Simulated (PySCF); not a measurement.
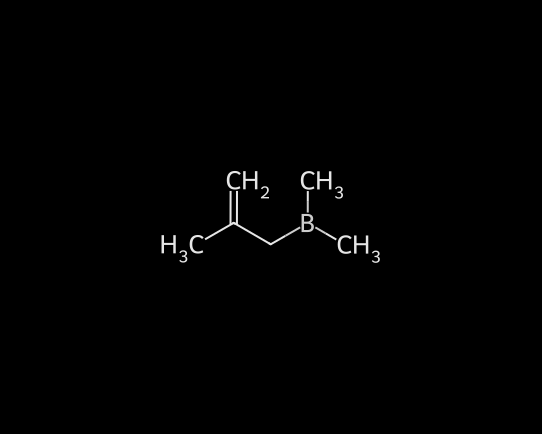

The computed structure is the end point of a GFN2-xTB optimisation. No frequency run is at hand to confirm it as a minimum. Properties computed with PBE0/def2-SVPD, gas phase (PySCF 2.14.0). Excitations: vertical, linear response.

Give the HOMO energy (Kohn–Sham orbital) at this level.

−6.82 eV.

Estimate the brightest of the 8 lowest singlets.

6.83 eV.

What is the dipole moment?

0.74 D.

Estimate the mean static polarisability.

87.3 bohr³.

The geometry is semi-empirical. Around B such bond lengths and angles can be off by a tenth of an ångström or more and by several degrees, and values that hang on the shape move with them.

Cost: the TDDFT PBE0/def2-SVPD run behind this (20 atoms in its input) needed 40 s (wall time) on one thread (processor not recorded).
